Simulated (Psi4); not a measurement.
**WO3 (SMILES [O]=[W](=[O])=[O]) at M06-2X/def2-SVPD (core potential)**

What is the energy change on altering one bond length of WO3 at M06-2X/def2-SVPD (core potential)? The job is set up through a Python script.

The calculation is run with Psi4 1.11.

1 further run of the same task is left out (set aside as unsound or not needed).

**1. The structure to begin with**

WO3: 4 atoms, total charge 0, spin state singlet. As SMILES, `[O]=[W](=[O])=[O]`. The shape is that of a PBE0-D4/def2-TZVP optimisation.

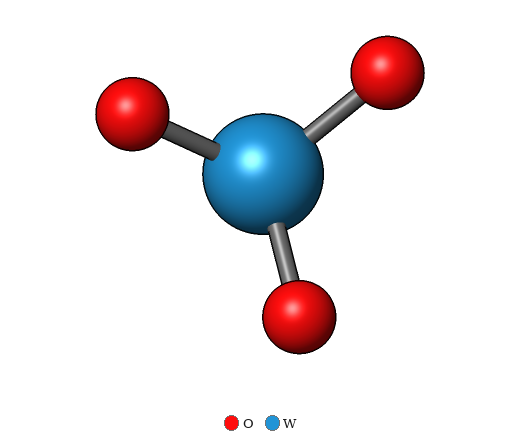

Viewed from a chosen angle; oxygen red, tungsten blue.

**2. Energy and gradient at M06-2X/def2-SVPD (core potential)**

Input file job.py:

```python
import psi4

psi4.set_memory(1600000000)
psi4.set_num_threads(1)
psi4.set_output_file('run.log', False)

mol = psi4.geometry("""
O
W 1 1.715504
O 2 1.715513 1 107.4768
O 2 1.715576 1 107.47451 3 -115.41534
symmetry c1
""")

psi4.set_options({
    'basis': 'def2-SVPD',
    'reference': 'rks',
    'puream': True,
    'e_convergence': 1e-09,
    'd_convergence': 1e-08,
    'scf_type': 'pk',
    'dft_radial_points': 99,
    'dft_spherical_points': 590,
})

result, w = psi4.gradient("m06-2x", molecule=mol, return_wfn=True)
psi4.oeprop(w, "DIPOLE", "MULLIKEN_CHARGES", "WIBERG_LOWDIN_INDICES", title="M06-2X")
print('gradient / Eh bohr^-1')
print(result.np.round(6))
print(f'energy = {w.energy():.10f} Eh')
```

Started as:

```sh
$ python job.py
```

run.log:

```text
[-0.00370619 -0.00239478 -0.00177224]
 [-0.00121866 -0.00239488  0.00004724]
 [-0.0027357  -0.00002973 -0.00002716]]

    h
    h
    h

    -----------------------------------------------------------------------

    Memory:     1.5 GiB
    Threads:    1
                ecpint, einsums, f̶o̶r̶t̶e̶, gauxc, gcp, g̶d̶m̶a̶, geometric, g̶p̶u̶_̶d̶f̶c̶c̶,
                i̶n̶t̶e̶g̶r̶a̶t̶o̶r̶x̶x̶, i̶p̶i̶, libefp, m̶d̶i̶, m̶p̶2̶d̶, m̶r̶c̶c̶, ooo,
                o̶p̶e̶n̶f̶e̶r̶m̶i̶o̶n̶p̶s̶i̶4̶, pcmsolver, p̶s̶i̶4̶f̶o̶c̶k̶c̶i̶, p̶s̶i̶x̶a̶s̶,
                p̶y̶e̶i̶n̶s̶u̶m̶s̶, r̶e̶s̶p̶, s̶i̶m̶i̶n̶t̶, s̶n̶s̶m̶p̶2̶,
                v̶2̶r̶d̶m̶_̶c̶a̶s̶s̶c̶f̶

gradient() will perform analytic gradient computation.

   => Loading Basis Set <=

    Name: DEF2-SVPD
    Role: ORBITAL
    Keyword: BASIS

    !!!  WARNING: ECP capability is in beta. Please check occupations closely.  !!!

         ---------------------------------------------------------
                                   SCF
                              RKS Reference
                        1 Threads,   1525 MiB Core
         ---------------------------------------------------------

  ==> Geometry <==

    Molecular point group: c1
    Full point group: C1

    Geometry (in Angstrom), charge = 0, multiplicity = 1:

       Center              X                  Y                   Z               Mass
    ------------   -----------------  -----------------  -----------------  -----------------
         O            0.101929162378     0.064412281074    -1.668254460397    15.994914619570
         W            0.101929162378     0.064412281074     0.047249539603   183.950930920000
         O            0.101929162378    -1.571910294197     0.562451716258    15.994914619570
         O           -1.376103676056     0.766718875002     0.562405232973    15.994914619570

  Running in c1 symmetry.

  Rotational constants: A =      0.22146  B =      0.22145  C =      0.13770 [cm^-1]
  Rotational constants: A =   6639.16951  B =   6639.03371  C =   4128.24260 [MHz]
  Nuclear repulsion =  140.368912315718376

  Charge       = 0
  Multiplicity = 1
  Electrons    = 38
  Nalpha       = 19
  Nbeta        = 19

  ==> Algorithm <==

  SCF Algorithm Type is PK.
  DIIS enabled.
  MOM disabled.
  Fractional occupation disabled.
  Guess Type is SAD.
  Energy threshold   = 1.00e-09
  Density threshold  = 1.00e-08
  Integral threshold = 1.00e-12

  ==> Primary Basis <==

  Basis Set: DEF2-SVPD
    Blend: DEF2-SVPD
    Number of shells: 40
    Number of basis functions: 104
    Number of Cartesian functions: 115
    Spherical Harmonics?: true
    Max angular momentum: 3

  Core potential: DEF2-SVPD
    Number of shells: 4
    Number of ECP primitives: 10
    Number of ECP core electrons: 60
    Max angular momentum: 3

  ==> DFT Potential <==

   => LibXC <=

    Version 7.1.2

   => Composite Functional: M06-2X <=

    Deriv               =              1
    GGA                 =           TRUE
    Meta                =           TRUE

    Exchange Hybrid     =           TRUE
    MP2 Hybrid          =          FALSE

   => Exchange Functionals <=

    1.0000   XC_HYB_MGGA_X_M06_2X

   => Exact (HF) Exchange <=

    0.5400               HF

   => Correlation Functionals <=

    1.0000   XC_MGGA_C_M06_2X

   => LibXC Density Thresholds  <==

    XC_MGGA_C_M06_2X:  1.00E-12
    XC_HYB_MGGA_X_M06_2X:  1.00E-15

   => Molecular Quadrature <=

    Radial Scheme          =       TREUTLER
    Pruning Scheme         =           NONE
    Nuclear Scheme         =       TREUTLER

    Blocking Scheme        =         OCTREE
    BS radius alpha        =              1
    Pruning alpha          =              1
    Radial Points          =             99
    Spherical Points       =            590
    Total Points           =         226269
    Total Blocks           =           1720
    Max Points             =            256
    Max Functions          =            103
    Weights Tolerance      =       1.00E-15

  ==> Integral Setup <==

  Using in-core PK algorithm.
   Calculation information:
      Number of atoms:                   4
      Number of AO shells:              40
      Number of primitives:             65
      Number of atomic orbitals:       115
      Number of basis functions:       104

      Integral cutoff                 1.00e-12
      Number of threads:                 1

  Performing in-core PK
  Using 29817060 doubles for integral storage.
  We computed 323901 shell quartets total.
  Whereas there are 336610 unique shell quartets.

  ==> DiskJK: Disk-Based J/K Matrices <==

    J tasked:                  Yes
    K tasked:                  Yes
    wK tasked:                  No
    Memory [MiB]:              892
    Schwarz Cutoff:          1E-12

  Cached 16.7% of DFT collocation blocks in 0.242 [GiB].

  Minimum eigenvalue in the overlap matrix is 1.5466277980E-03.
  Reciprocal condition number of the overlap matrix is 2.3445417163E-04.
    Using symmetric orthogonalization.

  ==> Pre-Iterations <==

  SCF Guess: Superposition of Atomic Densities via on-the-fly atomic UHF (no occupation information).

   -------------------------
    Irrep   Nso     Nmo
   -------------------------
     A        104     104
   -------------------------
    Total     104     104
   -------------------------

  ==> Iterations <==

                        Total Energy        Delta E     RMS |[F,P]|

   @RKS iter SAD:  -291.07815577823152   -2.91078e+02   0.00000e+00
   @RKS iter   1:  -291.39926481719363   -3.21109e-01   1.46722e-02 ADIIS/DIIS
   @RKS iter   2:  -283.59493001060378    7.80433e+00   4.13302e-02 ADIIS/DIIS
   @RKS iter   3:  -292.32433160382641   -8.72940e+00   5.34322e-03 ADIIS/DIIS
   @RKS iter   4:  -292.38699696666208   -6.26654e-02   3.36618e-03 ADIIS/DIIS
   @RKS iter   5:  -292.43147054985275   -4.44736e-02   1.00267e-03 ADIIS/DIIS
   @RKS iter   6:  -292.43517230004221   -3.70175e-03   4.20470e-04 ADIIS/DIIS
   @RKS iter   7:  -292.43595985734044   -7.87557e-04   3.83680e-05 DIIS
   @RKS iter   8:  -292.43597391469029   -1.40573e-05   1.45343e-05 DIIS
   @RKS iter   9:  -292.43597677791945   -2.86323e-06   6.55695e-06 DIIS
   @RKS iter  10:  -292.43597738939872   -6.11479e-07   2.00691e-06 DIIS
   @RKS iter  11:  -292.43597741126695   -2.18682e-08   2.16094e-06 DIIS
   @RKS iter  12:  -292.43597743751855   -2.62516e-08   3.47384e-07 DIIS
   @RKS iter  13:  -292.43597744157830   -4.05976e-09   8.40341e-08 DIIS
   @RKS iter  14:  -292.43597744181938   -2.41073e-10   2.94215e-08 DIIS
   @RKS iter  15:  -292.43597744184615   -2.67733e-11   1.43219e-08 DIIS
   @RKS iter  16:  -292.43597744185251   -6.36646e-12   5.59762e-09 DIIS
  Energy and wave function converged.

  ==> Post-Iterations <==

   Electrons on quadrature grid:
      Ntotal   =   37.9999984007 ; deviation = -1.599e-06

    Orbital Energies [Eh]
    ---------------------

    Doubly Occupied:

       1A    -19.669432     2A    -19.669418     3A    -19.669410
       4A     -3.232600     5A     -1.858737     6A     -1.858726
       7A     -1.847161     8A     -1.046356     9A     -1.023380
      10A     -1.023369    11A     -0.521215    12A     -0.521209
      13A     -0.495519    14A     -0.488975    15A     -0.488961
      16A     -0.421068    17A     -0.395790    18A     -0.395788
      19A     -0.391877

    Virtual:

      20A     -0.156598    21A     -0.047370    22A     -0.047364
      23A     -0.002322    24A      0.028287    25A      0.028291
      26A      0.041400    27A      0.057364    28A      0.057370
      29A      0.111293    30A      0.142844    31A      0.142848
      32A      0.146825    33A      0.150772    34A      0.150810
      35A      0.186018    36A      0.219786    37A      0.225074
      38A      0.225075    39A      0.258634    40A      0.260995
      41A      0.261011    42A      0.326468    43A      0.326476
      44A      0.334441    45A      0.366191    46A      0.366220
      47A      0.413020    48A      0.474199    49A      0.474237
      50A      0.478269    51A      0.552375    52A      0.571431
      53A      0.571440    54A      0.584320    55A      0.584326
      56A      0.655125    57A      0.676199    58A      0.698904
      59A      0.698909    60A      0.709256    61A      0.709259
      62A      0.753773    63A      0.777203    64A      0.777207
      65A      1.084357    66A      1.084366    67A      1.085123
      68A      1.132081    69A      1.153397    70A      1.175620
      71A      1.175627    72A      1.354453    73A      1.354468
      74A      1.369839    75A      1.389354    76A      1.389366
      77A      1.411862    78A      1.422594    79A      1.521290
      80A      1.554001    81A      1.554007    82A      1.686906
      83A      1.686992    84A      1.695372    85A      1.893571
      86A      1.893595    87A      1.995423    88A      2.857992
      89A      2.877144    90A      2.877172    91A      2.882512
      92A      2.882543    93A      2.893895    94A      2.949497
      95A      2.953126    96A      2.953191    97A      3.049074
      98A      3.049084    99A      3.086150   100A      3.265321
     101A      3.265374   102A      3.564449   103A     68.421533
     104A    576.326750

    Final Occupation by Irrep:
              A
    DOCC [    19 ]
    NA   [    19 ]
    NB   [    19 ]

  @RKS Final Energy:  -292.43597744185251

   => Energetics <=

    Nuclear Repulsion Energy =            140.3689123157183758
    One-Electron Energy =                -702.3181816132380391
    Two-Electron Energy =                 285.5893354393968480
    DFT Exchange-Correlation Energy =     -16.0760435837296995
    Empirical Dispersion Energy =           0.0000000000000000
    VV10 Nonlocal Energy =                  0.0000000000000000
    Total Energy =                       -292.4359774418525149

Computation Completed

Properties will be evaluated at   0.000000,   0.000000,   0.000000 [a0]

Properties computed using the SCF density matrix

 Multipole Moments:

 ------------------------------------------------------------------------------------
     Multipole            Electronic (a.u.)      Nuclear  (a.u.)        Total (a.u.)
 ------------------------------------------------------------------------------------

 L = 1.  Multiply by 2.5417464519 to convert [e a0] to [Debye]
 Dipole X            :         16.8368748          -15.0251265            1.8117483
 Dipole Y            :         10.6397256           -9.4948555            1.1448701
 Dipole Z            :          7.8047173           -6.9649381            0.8397792
 Magnitude           :                                                    2.3018228

 ------------------------------------------------------------------------------------

	total time  =         34 seconds =       0.57 minutes

         ------------------------------------------------------------
                                   SCF GRAD
         ------------------------------------------------------------

  ==> Geometry <==

    Molecular point group: c1
    Full point group: C1

    Geometry (in Angstrom), charge = 0, multiplicity = 1:

       Center              X                  Y                   Z               Mass
    ------------   -----------------  -----------------  -----------------  -----------------
         O            0.101929162378     0.064412281074    -1.668254460397    15.994914619570
         W            0.101929162378     0.064412281074     0.047249539603   183.950930920000
         O            0.101929162378    -1.571910294197     0.562451716258    15.994914619570
         O           -1.376103676056     0.766718875002     0.562405232973    15.994914619570

  Nuclear repulsion =  140.368912315718376

  ==> Basis Set <==

  Basis Set: DEF2-SVPD
    Blend: DEF2-SVPD
    Number of shells: 40
    Number of basis functions: 104
    Number of Cartesian functions: 115
    Spherical Harmonics?: true
    Max angular momentum: 3

  Core potential: DEF2-SVPD
    Number of shells: 4
    Number of ECP primitives: 10
    Number of ECP core electrons: 60
    Max angular momentum: 3

  ==> DirectJKGrad: Integral-Direct SCF Gradients <==

    Gradient:                    1
    J tasked:                  Yes
    K tasked:                  Yes
    wK tasked:                  No
    Integrals threads:           1
    Schwarz Cutoff:          1E-12

  ==> DFT Potential <==

   => LibXC <=

    Version 7.1.2

   => Composite Functional: M06-2X <=

    Deriv               =              1
    GGA                 =           TRUE
    Meta                =           TRUE

    Exchange Hybrid     =           TRUE
    MP2 Hybrid          =          FALSE

   => Exchange Functionals <=

    1.0000   XC_HYB_MGGA_X_M06_2X

   => Exact (HF) Exchange <=

    0.5400               HF

   => Correlation Functionals <=

    1.0000   XC_MGGA_C_M06_2X

   => LibXC Density Thresholds  <==

    XC_MGGA_C_M06_2X:  1.00E-12
    XC_HYB_MGGA_X_M06_2X:  1.00E-15

   => Molecular Quadrature <=

    Radial Scheme          =       TREUTLER
    Pruning Scheme         =           NONE
    Nuclear Scheme         =       TREUTLER

    Blocking Scheme        =         OCTREE
    BS radius alpha        =              1
    Pruning alpha          =              1
    Radial Points          =             99
    Spherical Points       =            590
    Total Points           =         226269
    Total Blocks           =           1720
    Max Points             =            256
    Max Functions          =            103
    Weights Tolerance      =       1.00E-15

  -Total Gradient:
     Atom            X                  Y                   Z
    ------   -----------------  -----------------  -----------------
       1       -0.001153634686    -0.000685975051    -0.002327025051
       2       -0.003706190577    -0.002394782411    -0.001772235853
       3       -0.001218660702    -0.002394883984     0.000047235135
       4       -0.002735704524    -0.000029733475    -0.000027161991

	total time  =          9 seconds =       0.15 minutes

Properties will be evaluated at   0.000000,   0.000000,   0.000000 [a0]

Properties computed using the M06-2X density matrix

 Multipole Moments:

 ------------------------------------------------------------------------------------
     Multipole            Electronic (a.u.)      Nuclear  (a.u.)        Total (a.u.)
 ------------------------------------------------------------------------------------

 L = 1.  Multiply by 2.5417464519 to convert [e a0] to [Debye]
 Dipole X            :         16.8368748          -15.0251265            1.8117483
 Dipole Y            :         10.6397256           -9.4948555            1.1448701
 Dipole Z            :          7.8047173           -6.9649381            0.8397792
 Magnitude           :                                                    2.3018228

 ------------------------------------------------------------------------------------
  Mulliken Charges: (a.u.)
   Center  Symbol    Alpha    Beta     Spin     Total
       1     O     4.32475  4.32475  0.00000 -0.64951
       2     W     6.02572  6.02572  0.00000  1.94856
       3     O     4.32478  4.32478  0.00000 -0.64955
       4     O     4.32475  4.32475  0.00000 -0.64950

   Total alpha = 19.00000, Total beta = 19.00000, Total charge = -0.00000

  Wiberg Bond Indices using Orthogonal Lowdin Orbitals:

  Irrep: 1 Size: 4 x 4

                 1                   2                   3                   4

    1     0.00000000000000     2.71212357350027     0.27241545823787     0.27240875364205
    2     2.71212357350027     0.00000000000000     2.71209373668282     2.71196254647171
    3     0.27241545823787     2.71209373668282     0.00000000000000     0.27240800363150
    4     0.27240875364205     2.71196254647171     0.27240800363150     0.00000000000000

  Atomic Valences:

 #  #
 Irrep: 1
      1:    3.256947785380194
      2:    8.136179856654806
      3:    3.256917198552186
      4:    3.256779303745258
```

The script printed:

```text
gradient / Eh bohr^-1
[[-1.154e-03 -6.860e-04 -2.327e-03]
 [-3.706e-03 -2.395e-03 -1.772e-03]
 [-1.219e-03 -2.395e-03  4.700e-05]
 [-2.736e-03 -3.000e-05 -2.700e-05]]
energy = -292.4359774419 Eh
```

Wall time 45 s (1 thread of Intel Xeon 6975P-C (Granite Rapids), shared host); peak memory 0.69 GiB.

(Continued in part 2 of 2.)
